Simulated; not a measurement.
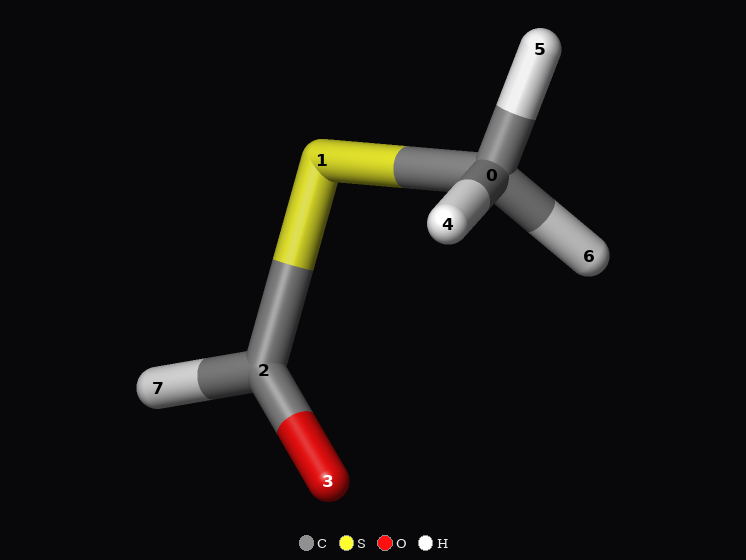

Starting geometry of the run. Atoms are numbered from 0, in the order of the input.

The calculation was set up as follows.

```yaml
crystal:
  periodic: [false, false, false]
  atoms:
    - {symbol: C, position_ang: [-0.497260, 1.057274, -0.170431]}
    - {symbol: S, position_ang: [0.479905, 0.191516, 1.061442]}
    - {symbol: C, position_ang: [0.676222, -1.345928, 0.247041]}
    - {symbol: O, position_ang: [0.234869, -1.626242, -0.832433]}
    - {symbol: H, position_ang: [0.054952, 1.125107, -1.106281]}
    - {symbol: H, position_ang: [-0.690586, 2.054435, 0.222753]}
    - {symbol: H, position_ang: [-1.436709, 0.533498, -0.339117]}
    - {symbol: H, position_ang: [1.270907, -2.046858, 0.861326]}
basis:
  gaussian: {orbitals: def2-SVP}
hamiltonian: {xc: {name: PBE}}
md: {timestep: 0.5 fs, n_steps: 30, ensemble: nvt_langevin, temperature: 500, initial_velocities: maxwell_boltzmann, friction: 0.01, seed: 309}
```

Command:

```sh
dft run in.yaml --threads 2 --pin off --events-out ev --progress --plain --max-ram 4352MiB
```

What the program printed (its end):

```
mean field -15005.25233834 eV, -551.4328525086 hartree, gradient 1.7e-5 eV, S^2 0.000000; 1 other end points of the search recorded, 0 dependent functions left out
the calculation of the forces begins
reference -15005.25236467 eV, -551.4328534761 hartree; 20, 20 occupied and 60, 60 virtual orbitals, 896 factors
md step    30: t =    15.00 fs  T =   443.4 K  F+E_penalty+E_count = -15005.25233834 eV  E_kin = 0.458536 eV  (28 SCF iters)
Total energy: -15005.25236467 eV, -551.4328534761 hartree
Atom 0 at    -0.537172     1.066179    -0.235403 Å, force    -0.434157     0.072352     1.397485 eV/Å
Atom 1 at     0.436542     0.201952     1.085908 Å, force     0.009627     0.407292     0.237373 eV/Å
Atom 2 at     0.769529    -1.358343     0.257069 Å, force    -0.998348     1.949789     0.789003 eV/Å
Atom 3 at     0.287123    -1.603945    -0.809788 Å, force    -0.011812    -1.021513    -1.376079 eV/Å
Atom 4 at     0.169833     1.175074    -1.056390 Å, force     0.033404     0.411442    -0.606009 eV/Å
Atom 5 at    -0.931628     2.051007     0.210079 Å, force     0.619253    -1.092630    -0.609946 eV/Å
Atom 6 at    -1.378022     0.396368    -0.514957 Å, force     0.094925     0.196941    -0.108404 eV/Å
Atom 7 at     1.360882    -1.972927     0.938109 Å, force     0.687107    -0.923672     0.276576 eV/Å
Dipole moment:    -0.005758     0.196315     0.124492 e Å
```

The run converged.

Time and hardware: the run behind this (8 atoms in its input) took 32 s (wall time) on 2 threads of Arm Neoverse V1. The host was shared with other jobs. The program was a development build.
